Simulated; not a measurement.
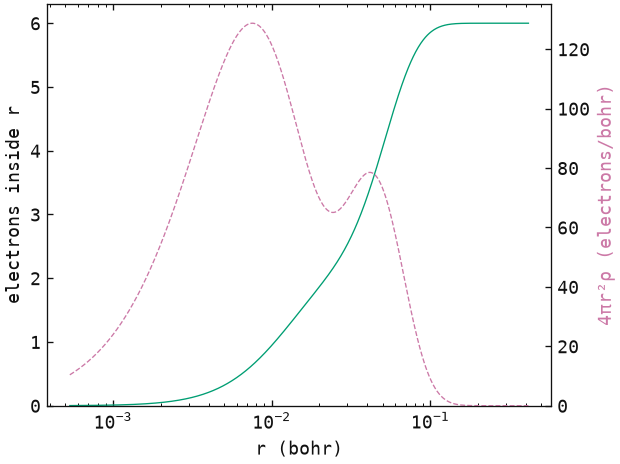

Pu⁸⁸⁺ (Z = 94, 6 electrons) in the configuration [He] 2s2 2p2 (high spin). The calculation used the in-house radial solver at this level: scalar-relativistic Kohn-Sham, r2SCAN, spin-polarised, spherical densities, finite nucleus.

The plot shows the number of electrons inside radius r (solid) and the radial density 4πr²ρ (dashed).

Read the plot.

Answer. The count levels off at 6 electrons. Half of them lie within 0.0364 bohr, 90 % within 0.0755 bohr and 99 % within 0.114 bohr. The radial density has a minimum at 0.0243 bohr, where the count stands at 2.2; this parts the shells that the density resolves.

Timing: the run behind this took 0.08 s of wall time on one thread (processor not recorded).
